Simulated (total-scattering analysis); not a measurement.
# Liquid Al₂O₃: G(r) peak by peak

70 atoms of liquid Al₂O₃ at 3750 K were simulated by ab initio molecular dynamics, DFT, PBE, plane waves, PAW, Nose-Hoover chain, no spin, fixed volume, run in the unnamed code. The density is 2.85 g/cm³, the mean pressure 5.5 GPa. All curves are averages over 1.4 ps. That is long enough for bond lengths and angles, too short for slow changes of the network. It starts from the last frame of a classical run.

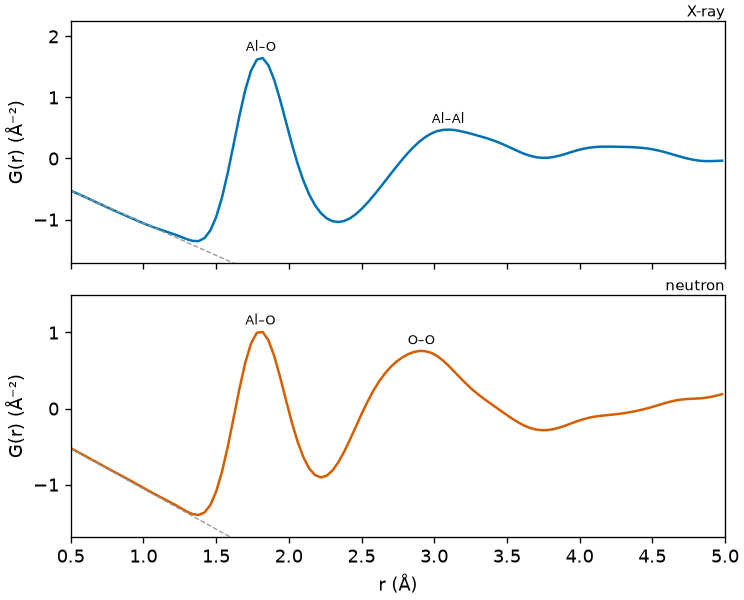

In the X-ray curve the peak at 1.81 Å comes mainly from Al–O pairs and that at 3.10 Å from Al–Al pairs. In the neutron curve the peak at 1.80 Å comes mainly from Al–O pairs and that at 2.91 Å from O–O pairs. X-rays bring out Al–Al (27 % of their weight at Q = 0, 8 % for neutrons), neutrons O–O (51 % against 23 %). The dashed line is −4πρ₀r, with 0.0842 atoms per Å³; G(r) runs along it at small r, where there are no pairs. The curves include the broadening of a measurement up to Q = 20 Å⁻¹ with a Lorch window.

Measured cost: 89 min on 4 threads of Arm Neoverse V1, shared host (unnamed code, dynamics of 1234 steps, PBE, Al2O3, 70 atoms, k-mesh 1×1×1, cutoff 420 eV).
